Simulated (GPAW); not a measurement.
## Geometry or basis: what sets the conductance of CO in line between two Li chains

Aim: the conductance of CO in line between two Li chains after relaxation, and whether geometry, basis or functional moves it most.

Calculated with GPAW 26.7.0; GPAW LCAO, PAW setups; relaxation of the junction within the symmetry of its start, lead ends held, in the first sound run; inputs show where later runs differ.

## Step 1: Starting point

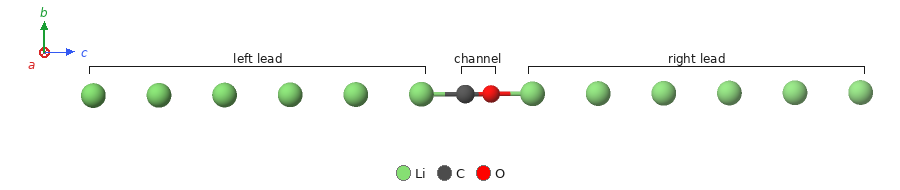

Start, viewed from the side, with the c axis across the page; lithium green, carbon dark grey, oxygen red.

The cell holds 14 atoms: 12 Li, 1 C and 1 O. Its edges and angles: a = 9.000 Å, b = 9.000 Å, c = 37.447 Å, α = 90.0°, β = 90.0°, γ = 90.0°. Regions: left lead, 6 atoms (6 Li); channel, 2 atoms (1 C and 1 O); right lead, 6 atoms (6 Li). Vacuum lies along a and b. The structure is stacked along c, and the current runs across the ab planes.

## Step 2: Relaxation

Transmission follows bond lengths closely, so the atoms between the held lead ends are relaxed first, within whatever symmetry the start has.

run.py

```python
import json
from ase import Atoms
from ase.constraints import FixAtoms
from ase.optimize import BFGS
from gpaw import GPAW, FermiDirac

device = Atoms(
    ['Li', 'Li', 'Li', 'Li', 'Li', 'Li', 'C', 'O', 'Li', 'Li', 'Li', 'Li', 'Li', 'Li'],
    positions=[
        [4.50000, 4.50000, 1.47500],
        [4.50000, 4.50000, 4.42500],
        [4.50000, 4.50000, 7.37500],
        [4.50000, 4.50000, 10.32500],
        [4.50000, 4.50000, 13.27500],
        [4.50000, 4.50000, 16.22500],
        [4.50000, 4.50000, 18.19870],
        [4.50000, 4.50000, 19.35870],
        [4.50000, 4.50000, 21.22230],
        [4.50000, 4.50000, 24.17230],
        [4.50000, 4.50000, 27.12230],
        [4.50000, 4.50000, 30.07230],
        [4.50000, 4.50000, 33.02230],
        [4.50000, 4.50000, 35.97230]],
    cell=[[9.0, 0.0, 0.0], [0.0, 9.0, 0.0], [0.0, 0.0, 37.4473]],
    pbc=True)

device.set_constraint(FixAtoms([0, 1, 2, 3, 4, 9, 10, 11, 12, 13]))
device.calc = GPAW(mode='lcao', basis='dzp', xc='PBE', h=0.18,
                   kpts={'size': (1, 1, 2), 'gamma': True},
                   symmetry={'tolerance': 1e-3, 'extra_ids': [1, 1, 1, 1, 1, 0, 0, 0, 0, 1, 1, 1, 1, 1]},
                   occupations=FermiDirac(0.1), maxiter=250,
                   mixer=dict(beta=0.1, nmaxold=8, weight=100.0),
                   convergence=dict(density=0.0001), txt='relax.txt')
path = []
opt = BFGS(device, maxstep=0.15)
opt.attach(lambda: path.append((device.get_potential_energy(), device.positions.tolist(), device.get_forces().tolist())))
relaxed = bool(opt.run(fmax=0.05, steps=50))
json.dump(dict(relaxed=relaxed, path=path, positions=device.positions.tolist(), moments=device.get_magnetic_moments().tolist(),
               forces=device.get_forces(apply_constraint=False).tolist()), open('result.json', 'w'))
```

Run with:

```
$ OMP_NUM_THREADS=1 OPENBLAS_NUM_THREADS=1 python run.py
```

Log:

```text
Step          Energy          fmax
BFGS:    0      -23.975189        4.307022
BFGS:    1      -23.905373        4.498528
BFGS:    2      -24.072294        1.011474
BFGS:    3      -24.082921        0.409053
BFGS:    4      -24.087932        0.351736
BFGS:    5      -24.105826        0.090331
BFGS:    6      -24.106152        0.065222
BFGS:    7      -24.106280        0.048115
```

It took 4.3 min on 1 thread of Arm Neoverse V1, shared host; peak memory 1.5 GiB.

Step by step:

```csv
step,energy less that of the first step (eV),largest force (eV/Å)
1,0.0000,4.3070
2,0.0833,4.4985
3,-0.0902,1.0115
4,-0.1031,0.4091
5,-0.1085,0.3517
6,-0.1290,0.0903
7,-0.1298,0.0652
8,-0.1301,0.0481
```

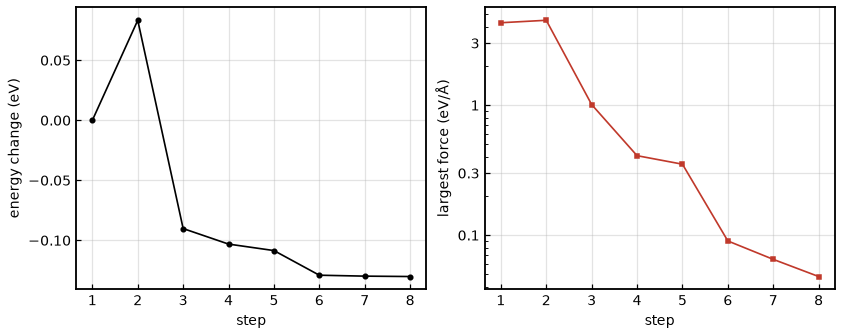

Energy and largest force along the relaxation.

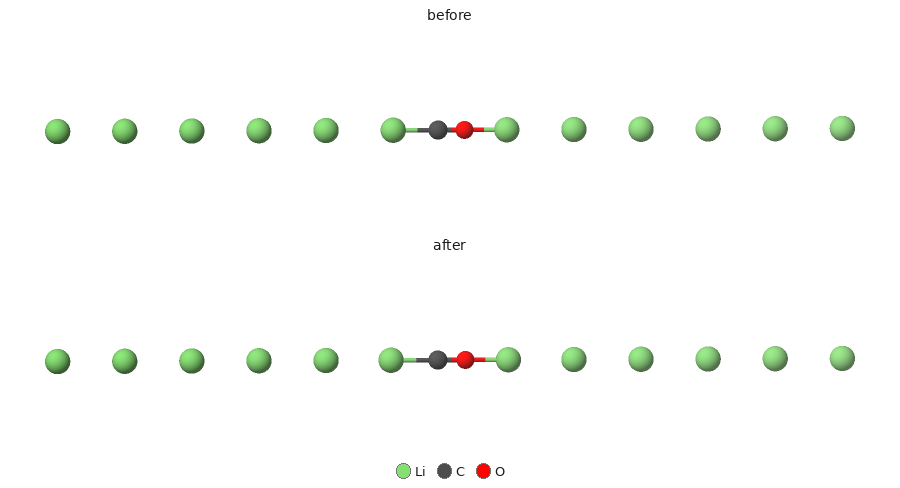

Before and after, at one scale.

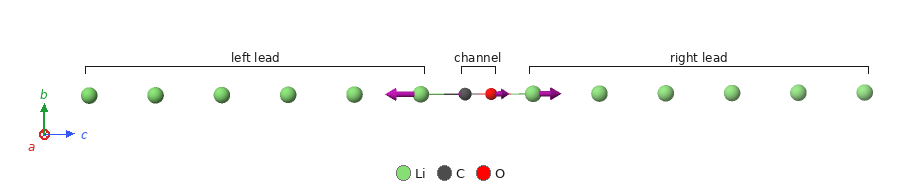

Displacements in the relaxation, exaggerated; the longest in the cell stands for 0.09 Å.

The atoms that moved most (Å):

```csv
atom,dx,dy,dz,length
Li6,0.000,0.000,-0.092,0.092
Li9,0.000,0.000,0.068,0.068
O8,0.000,0.000,0.042,0.042
C7,0.000,0.000,-0.006,0.006
```

The relaxation lowered the energy of the cell by 0.130 eV (energies extrapolated to zero smearing; the optimiser's log prints free energies). The largest force left on a free atom is 0.048 eV/Å.

## Step 3: Double-zeta polarised basis

Localised orbitals split the wire into layers that couple to their neighbours alone, which is what the Green's function method needs; double zeta with polarisation is the usual level for numbers.

This step: GPAW LCAO, PAW setups; Landauer transmission from Green's functions with principal layers (ASE), zero bias (GPAW 26.7.0).

run.py

```python
import json
import numpy as np
from ase import Atoms
from ase.transport.calculators import TransportCalculator
from gpaw import GPAW, FermiDirac
from gpaw.lcao.tools import get_lcao_hamiltonian
from scipy.linalg import eigh

# The junction with lead layers at both ends, along the third cell vector
device = Atoms(
    ['Li', 'Li', 'Li', 'Li', 'Li', 'Li', 'C', 'O', 'Li', 'Li', 'Li', 'Li', 'Li', 'Li'],
    positions=[
        [4.50000, 4.50000, 1.47500],
        [4.50000, 4.50000, 4.42500],
        [4.50000, 4.50000, 7.37500],
        [4.50000, 4.50000, 10.32500],
        [4.50000, 4.50000, 13.27500],
        [4.50000, 4.50000, 16.13290],
        [4.50000, 4.50000, 18.19243],
        [4.50000, 4.50000, 19.40065],
        [4.50000, 4.50000, 21.29056],
        [4.50000, 4.50000, 24.17230],
        [4.50000, 4.50000, 27.12230],
        [4.50000, 4.50000, 30.07230],
        [4.50000, 4.50000, 33.02230],
        [4.50000, 4.50000, 35.97230]],
    cell=[[9.0, 0.0, 0.0], [0.0, 9.0, 0.0], [0.0, 0.0, 37.4473]],
    pbc=True)

# One principal layer of the lead: the first 3 atoms of the device
lead = Atoms(
    ['Li', 'Li', 'Li'],
    positions=[
        [4.50000, 4.50000, 1.47500],
        [4.50000, 4.50000, 4.42500],
        [4.50000, 4.50000, 7.37500]],
    cell=[[9.0, 0.0, 0.0], [0.0, 9.0, 0.0], [0.0, 0.0, 8.85]],
    pbc=True)

settings = dict(mode='lcao', basis='dzp', xc='PBE', h=0.18,
                occupations=FermiDirac(0.1), maxiter=250,
                mixer=dict(beta=0.1, nmaxold=8, weight=100.0),
                convergence=dict(density=0.0001))
energies = np.arange(-2, 2 + 1e-9, 0.025)
eta = 0.0001
n1, n2 = 1, 1
# k and -k transmit alike, so half of the mesh across the current serves
mesh = [(i, j) for i in range(n1) for j in range(n2) if (i, j) <= (-i % n1, -j % n2)]
weights = np.array([1 if (i, j) == (-i % n1, -j % n2) else 2 for i, j in mesh]) / (n1 * n2)


def ground_state(atoms, size, txt):
    atoms.calc = GPAW(kpts={'size': size, 'gamma': True}, symmetry={'tolerance': 1e-3}, txt=txt, **settings)
    atoms.get_potential_energy()
    return atoms.calc.get_fermi_level()


def blocks(atoms, fermi, points, nz, cells):
    """H - E_F S and S between cell 0 and the cells above it, at each point across the current."""
    kz = np.arange(nz) / nz
    calc = atoms.calc.fixed_density(kpts=[(*k, z) for k in points for z in kz], symmetry='off', txt=None)
    H, S = get_lcao_hamiltonian(calc)
    H = (H - fermi * S).reshape(len(H), len(points), nz, *S.shape[1:])
    S = S.reshape(H.shape[1:])
    phases = [np.exp(-2j * np.pi * kz * R) / nz for R in cells]
    return [(np.einsum('skzij,z->ksij', H, p), np.einsum('kzij,z->kij', S, p)) for p in phases]


def pair(a, b):
    return np.block([[a, b], [b.T.conj(), a]])


def count_channels(h, s, cells, nk=240):
    """Half the number of times that the lead's bands cross each energy, unfolded to its shortest repeat."""
    b = len(h) // cells
    bands = []
    for k in (np.arange(nk + 1) + 0.5) / nk:
        hk, sk = h[:b, :b].copy(), s[:b, :b].copy()
        for R in range(1, cells):
            phase, block = np.exp(2j * np.pi * k * R), slice(R * b, (R + 1) * b)
            hk += h[:b, block] * phase + (h[:b, block] * phase).T.conj()
            sk += s[:b, block] * phase + (s[:b, block] * phase).T.conj()
        w, u = eigh(sk)
        x = u[:, w > 1e-5] / w[w > 1e-5]**0.5  # drop near-dependent combinations
        bands.append(np.r_[eigh(x.T.conj() @ hk @ x, eigvals_only=True), [1e9] * (w <= 1e-5).sum()])
    below = np.array(bands)[:, :, None] < energies
    return (below[1:] != below[:-1]).sum((0, 1)) / 2


fermi_lead = ground_state(lead, (1, 1, 13), 'lead.txt')
fermi_device = ground_state(device, (1, 1, 2), 'device.txt')
T, channels, eigen, tail, misfit, shifts = [], [], [], 0.0, 0.0, []
for first in range(0, len(mesh), 566):
    points = [(i / n1, j / n2) for i, j in mesh[first:first + 566]]
    (H0k, S0k), (H1k, S1k), (H2k, _) = blocks(lead, fermi_lead, points, 5, range(3))
    [(Hk, Sk)] = blocks(device, fermi_device, points, 2, [0])
    tail = max(tail, abs(H2k).max())
    for H0, S0, H1, S1, H, S in zip(H0k, S0k, H1k, S1k, Hk, Sk):
        n = len(S0)
        # Shift the lead onto the potential of the device's first layer
        shift = ((H[:, 0, 0] - H0[:, 0, 0]) / S0[0, 0]).real.mean()
        shifts.append(shift)
        misfit = max(misfit, abs(H[:, :n, :n] - H0 - shift * S0).max())
        Tk, Ck, Ek = [], [], []
        for s in range(len(H)):
            t = s % len(H0)  # a lead without moments serves both spins
            h1, s1 = pair(H0[t] + shift * S0, H1[t] + shift * S1), pair(S0, S1)
            leads = dict(h1=h1, s1=s1, energies=energies, eta=eta, eta1=eta, eta2=eta)
            calc = TransportCalculator(h=H[s], s=S, eigenchannels=3, **leads)
            Tk.append(calc.get_transmission())
            Ek.append(np.sort(calc.eigenchannels_ne, axis=0)[::-1])
            Ck.append(count_channels(h1, s1, 6))
        T.append(Tk)
        channels.append(Ck)
        eigen.append(Ek)
T, channels = np.array(T), np.array(channels)
mean, open_channels = np.einsum('kse,k->se', T, weights), np.einsum('kse,k->se', channels, weights)

print(f'basis functions: device {len(S)}, principal layer {n}')
print(f'Fermi level: lead {fermi_lead:.4f} eV, device {fermi_device:.4f} eV; lead shifted by {np.mean(shifts):.4f} eV')
print(f'largest coupling past the next layer {tail:.2e} eV, largest misfit of the first layer {misfit:.3f} eV')
print('  E-E_F (eV)   ' + 'T (one spin)  channels')
for e, t, c in zip(energies, mean.T, open_channels.T):
    print(f'{e:10.3f}  ', *[f'{x:11.4e}' for x in t], *[f'{x:9.4f}' for x in c])

kT = 8.617333e-5 * 300
fine = np.linspace(energies[0], energies[-1], 4001)
both = np.exp(np.interp(fine, energies, np.log(np.maximum(mean.sum(0) * 2 / len(mean), 1e-30))))
fermi = lambda mu: 1 / (1 + np.exp(np.clip((fine - mu) / kT, -200, 200)))
slope = fermi(0) * (1 - fermi(0)) / kT
G = np.trapezoid(both * slope, fine) / 2
seebeck = -np.trapezoid(both * slope * fine, fine) / (2 * G * 300) * 1e6
print(f'conductance at 300 K: {G:.5g} G0 a cell; thermopower {seebeck:.4g} uV/K')
bias = [0.1, 0.2, 0.5, 1.0, 1.5, 2.0]
current = [38.74 * np.trapezoid(both * (fermi(V / 2) - fermi(-V / 2)), fine) for V in bias]
for V, I in zip(bias, current):
    print(f'current from the zero-bias T(E) at {V} V: {I:.5g} uA')
zero = abs(energies).argmin()
json.dump(dict(energies=energies.tolist(), T=mean.tolist(), channels=open_channels.tolist(), G=G, seebeck=seebeck,
               bias=bias, current=current, tail=tail, misfit=misfit, shift=np.mean(shifts), n_device=len(S), n_lead=n,
               fermi=[fermi_lead, fermi_device], energy=device.get_potential_energy(),
               moments=device.get_magnetic_moments().tolist(), mesh=mesh, weights=weights.tolist(),
               T_k=T[:, :, zero].tolist(), eigen=np.array(eigen[0]).tolist()), open('result.json', 'w'))
```

Log:

```text
basis functions: device 86, principal layer 15
Fermi level: lead -2.7382 eV, device -2.5534 eV; lead shifted by 0.0011 eV
largest coupling past the next layer 1.28e-08 eV, largest misfit of the first layer 0.033 eV
  E-E_F (eV)   T (one spin)  channels
    -2.000    7.9221e-18    0.0000
    -1.975    7.7885e-18    0.0000
    -1.950    7.6547e-18    0.0000
    -1.925    7.5208e-18    0.0000
    -1.900    7.3868e-18    0.0000
    -1.875    7.2526e-18    0.0000
    -1.850    7.1182e-18    0.0000
    -1.825    6.9838e-18    0.0000
    -1.800    6.8492e-18    0.0000
    -1.775    6.7146e-18    0.0000
    -1.750    6.5798e-18    0.0000
    -1.725    6.4449e-18    0.0000
    -1.700    6.3098e-18    0.0000
    -1.675    6.1746e-18    0.0000
    -1.650    6.0393e-18    0.0000
    -1.625    5.9037e-18    0.0000
[...]
1.825    1.8683e-03    1.0000
     1.850    1.9458e-03    1.0000
     1.875    2.0144e-03    1.0000
     1.900    2.0727e-03    1.0000
     1.925    2.1189e-03    1.0000
     1.950    2.1514e-03    1.0000
     1.975    2.1687e-03    1.0000
     2.000    2.1688e-03    1.0000
conductance at 300 K: 0.0014333 G0 a cell; thermopower 5.25 uV/K
current from the zero-bias T(E) at 0.1 V: 0.011074 uA
current from the zero-bias T(E) at 0.2 V: 0.021968 uA
current from the zero-bias T(E) at 0.5 V: 0.052228 uA
current from the zero-bias T(E) at 1.0 V: 0.093094 uA
current from the zero-bias T(E) at 1.5 V: 0.12234 uA
current from the zero-bias T(E) at 2.0 V: 0.12637 uA
```

It took 68 s on 1 thread; peak memory 1.6 GiB.

This step gave:

```yaml
conductance: 0.001433 G₀
thermopower: 5.250 μV/K
largest_coupling_past_the_next_principal_layer: 1.28e-8 eV
largest_misfit_of_the_first_principal_layer: 0.03288 eV
shift_that_aligns_the_lead: 0.001054 eV
basis_functions_of_the_junction: 86
basis_functions_of_a_principal_layer: 15
transmission_at_the_fermi_level_one_spin: 0.001445
open_channels_of_the_lead_at_the_fermi_level_one_spin: 1
```

One spin. Table of transmission, zone mean by energy, zero at the Fermi level:

```csv
energy (eV),"transmission, zone mean"
-2.0000,0
-1.7500,0
-1.5000,0
-1.2500,0
-1.0000,0
-0.7500,7.4e-4
-0.5000,0.00128
-0.2500,0.00141
-0.1000,0.00150
0.0000,0.00144
0.2500,9.9e-4
0.5000,5.8e-4
0.7500,2.7e-4
1.0000,3.0e-5
1.2500,8.1e-5
1.5000,6.4e-4
1.7500,0.00160
2.0000,0.00217
```

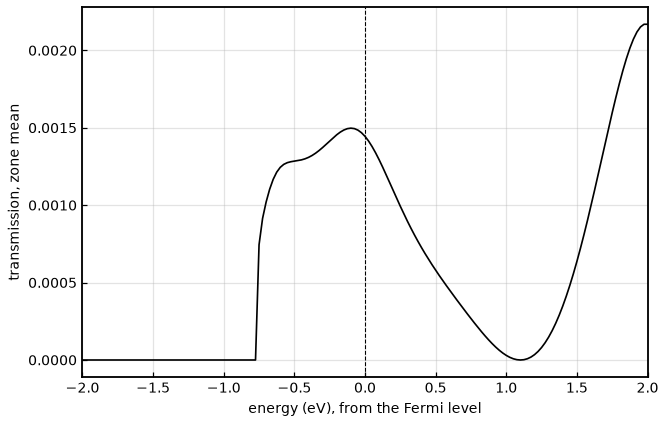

Transmission, zone mean, plotted against energy.

Crossings of the lead's bands, unfolded to its shortest repeat. Table of open channels, zone mean by energy, zero at the Fermi level:

```csv
energy (eV),"open channels, zone mean"
-1.0000,0
-0.7500,1
-0.5000,1
-0.2500,1
0.0000,1
0.2500,1
0.5000,1
0.7500,1
1.0000,1
1.2500,1
1.5000,1
1.7500,1
2.0000,1
```

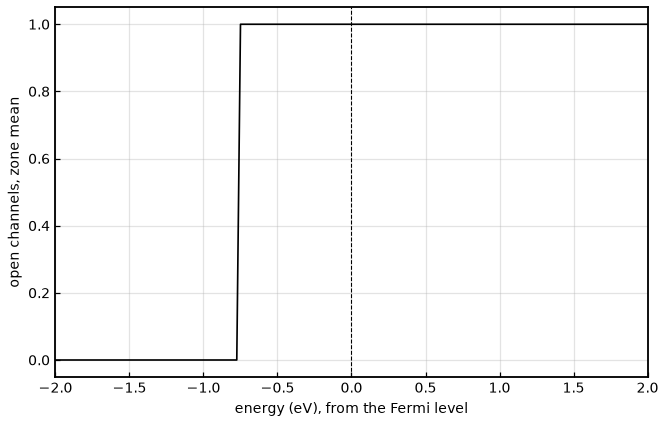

Open channels, zone mean, plotted against energy.

Not self-consistent under bias; the bias window is split evenly. The current through one cell, from the zero-bias transmission by bias:

```csv
bias (V),"current through one cell, from the zero-bias transmission (nA)"
0.100,11.1
0.200,22.0
0.500,52.2
1.000,93.1
1.500,122
2.000,126
```

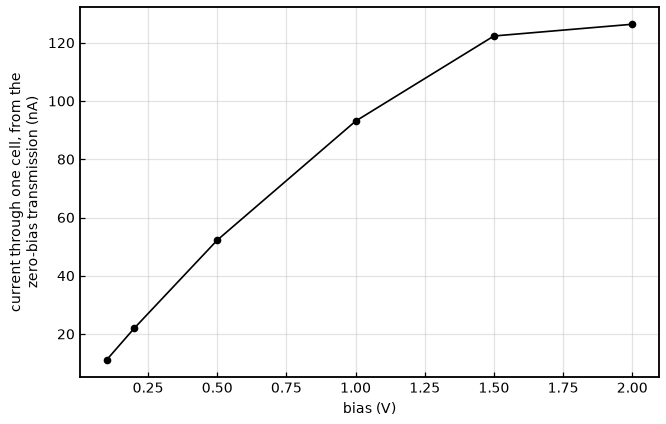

Current through one cell, from the zero-bias transmission, plotted against bias.

The transmission of the three most open eigenchannels by energy, zero at the Fermi level:

```csv
energy (eV),channel 1,channel 2 = channel 3
-1.0000,0,0
-0.7500,7.4e-4,0
-0.5000,0.00128,0
-0.2500,0.00141,0
0.0000,0.00144,0
0.2500,9.9e-4,0
0.5000,5.8e-4,0
0.7500,2.7e-4,0
1.0000,3.0e-5,0
1.2500,8.1e-5,0
1.5000,6.4e-4,0
1.7500,0.00160,0
2.0000,0.00217,0
```

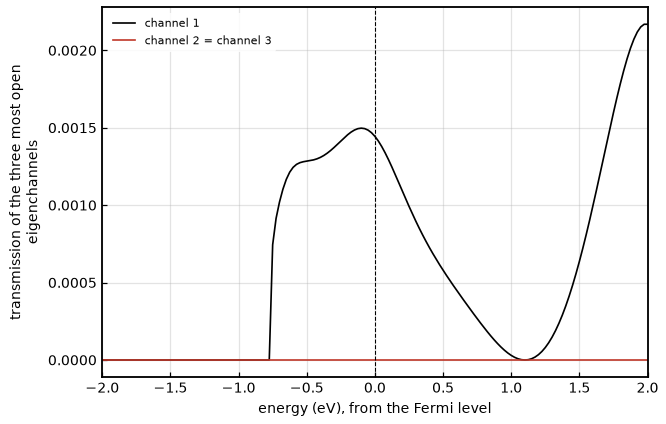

Transmission of the three most open eigenchannels, plotted against energy.

Couplings past the next layer reach 1.3e-8 eV, small enough to drop; the matrix elements of the cell's first layer differ from the bulk lead's by up to 0.033 eV. That layer keeps its own values in the calculation, and only beyond it is the lead taken as perfect. The Fermi levels of lead and junction count from different zeros of potential, one for each periodic cell; with both set to zero, the small remaining shift is what aligns them. By hand: G = 0.001433 × 77.48 μS = 0.111 μS, a resistance of 9004 kΩ; at 0.1 V a linear junction would pass 0.0111 μA, and the integral over the bias window gives 0.0111 μA. Mott's formula, S = -(π²/3)(k_B²T/e) d ln T/dE, has the prefactor 7.33 μV/K·eV at 300 K; T = 0.001468 at -0.025 eV and 0.001415 at 0.025 eV give a slope of -0.742 per eV and S = 5.44 μV/K, beside 5.25 μV/K from the thermal integral, which interpolates the same grid.

(Part 1 of 3 ends here.)

[Logs are printed without paths, hosts, clocks, repeated set-up lines and the standing remarks that a program may print on its own settings, such as how far it seeks lower states.]

[Hosts, paths, dates, database ids (printed as entryN), source tags and the programs' standing remarks are cut or masked in the printed files.]
